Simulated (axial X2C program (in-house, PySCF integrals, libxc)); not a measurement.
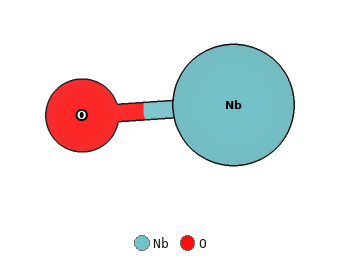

**Figure 1.** The molecule at the reference distance of 1.696 Å.

# Run report: NbO⁻, relativistic diatomic calculation

- system: NbO⁻, single determinant with Ω = 1.
- method: HF, two-component X2C with atomic mean-field Coulomb and Gaunt terms, Nb dyall-acv3z, O dyall-av3z (cores contracted) (axial X2C program (in-house, PySCF integrals, libxc))

### Input
```
{"zs": [41, 8], "q": -1, "bas": ["dyall-acv3z", "dyall-av3z"], "levels": ["PBE0", "HF", "PBE50"], "cc": true, "r0": 1.82, "thr": -1.0, "nmax": 90, "npts": 10, "nst": 2, "ntry": 6}
```

The line is the task of a batch: nuclear charges, charge, bases, the levels to run, a first guess of the distance and further settings. This report covers HF with spin-orbit coupling. The log is that of the reference distance 1.696 Å.

Hardware: 1 thread of INTEL XEON PLATINUM @ 2.10GHz (Emerald Rapids), 24 GiB of memory available, shared host.

Launched within a batch (the task file carries these settings):
```bash
python <driver script> task.json out
```

### Output
```
two-component X2C + atomic mean field  HF
basis functions 217  fitting functions 1039  grid points 5074
iter        total energy     max residual
   1      -3890.757409077     3.63e-01
   2      -3890.786727908     1.78e-02
   3      -3890.790940872     9.37e-02
   4      -3890.794021589     1.51e-02
   5      -3890.794699932     9.24e-03
   6      -3890.795194727     1.25e-02
   7      -3890.795398541     5.55e-03
   8      -3890.795517293     1.18e-03
   9      -3890.795574908     3.21e-03
  10      -3890.795659678     3.26e-03
  11      -3890.795830097     2.21e-03
  12      -3890.796108384     4.03e-03
  13      -3890.796472159     3.99e-03
  14      -3890.797223507     5.91e-03
  15      -3890.797416341     3.29e-03
  16      -3890.797487683     1.64e-03
  17      -3890.797619582     1.11e-03
  18      -3890.797649347     6.88e-04
  19      -3890.797664491     1.87e-04
  20      -3890.797667426     1.64e-04
  21      -3890.797669506     1.28e-04
  22      -3890.797670328     8.60e-05
  23      -3890.797670759     4.87e-05
  24      -3890.797670882     2.41e-05
  25      -3890.797670923     1.95e-05
  26      -3890.797670938     7.08e-06
  27      -3890.797670942     3.75e-06
  28      -3890.797670943     2.36e-06
converged
one-electron -5581.25313300  Coulomb 1715.95022795  exact exchange -126.08784185  xc functional 0.00000000  nuclear repulsion 102.34087570  atomic mean-field constant -1.74779974
correlated 12  virtual 310  natural virtual 90  E(MP2) -0.387930563  MP2 remainder -0.022841485
iter   CCSD correlation   residual
   1     -0.329433733   2.54e-01
   2     -0.349743895   1.63e-01
   3     -0.356395756   5.98e-02
   4     -0.357559008   3.35e-02
   5     -0.358298218   1.95e-02
   6     -0.358615398   1.16e-02
   7     -0.358674412   7.01e-03
   8     -0.358783045   3.51e-03
   9     -0.358807987   1.93e-03
  10     -0.358783293   1.06e-03
  11     -0.358815577   5.70e-04
  12     -0.358805430   3.10e-04
  13     -0.358810147   1.73e-04
  14     -0.358807646   1.07e-04
  15     -0.358806114   7.15e-05
  16     -0.358805618   4.43e-05
  17     -0.358804963   2.84e-05
  18     -0.358804699   1.93e-05
  19     -0.358804477   1.35e-05
  20     -0.358804280   8.59e-06
  21     -0.358804298   5.21e-06
(T) -0.023256557903953645  T1 0.0702  D1 0.1845  max T2 0.138
```

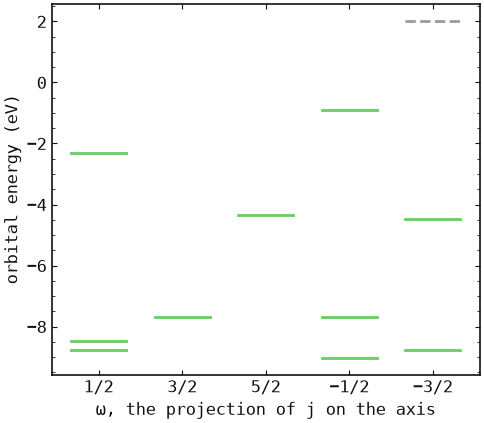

**Figure 2.** Orbital energies near the frontier at 1.70 Å, filled (solid) and empty (dashed). The highest filled spinor (−1/2; 46 % Nb s, 38 % Nb p) lies at −0.91 eV, the lowest empty one (−3/2; 100 % Nb p) at 2.02 eV.

### Outcome

| quantity | value |
| --- | --- |
| outcome | not converged in a step after the SCF shown |
| wall time | 9.8 s |
| peak memory | 0.76 GiB |

### Diagnosis

The SCF whose log is shown converged, but a later step did not. The run therefore gave no full result. Hartree–Fock lacks correlation, so it usually binds too weakly.
